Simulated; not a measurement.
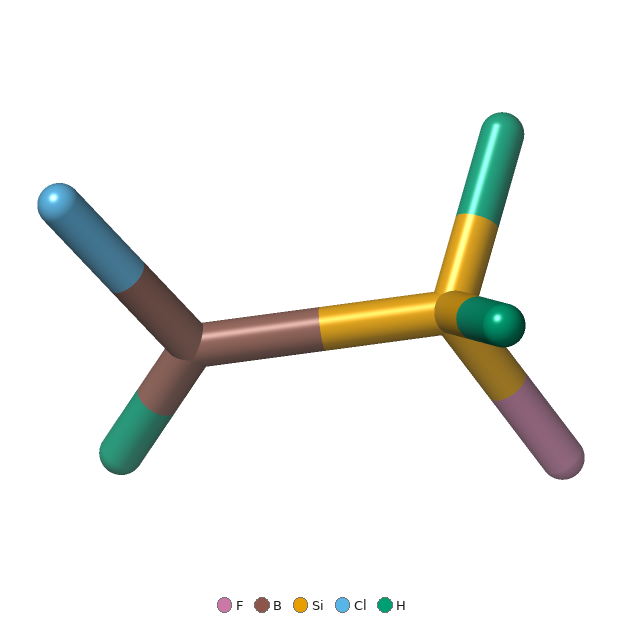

Computed geometry: PBE-D4/def2-SVP optimisation. No frequency run is at hand to confirm it as a minimum. Level of theory: RKS PBE-D4/def2-SVP.

What does the calculation give?

The species is BClFH₃Si.
- dipole moment: 1.25 D
- dispersion correction: −13.1 kJ/mol

The run behind this (7 atoms in its input) needed 11 s of wall time on 2 threads of Arm Neoverse V2. The host was shared, so the time is rough. The program was a development build.
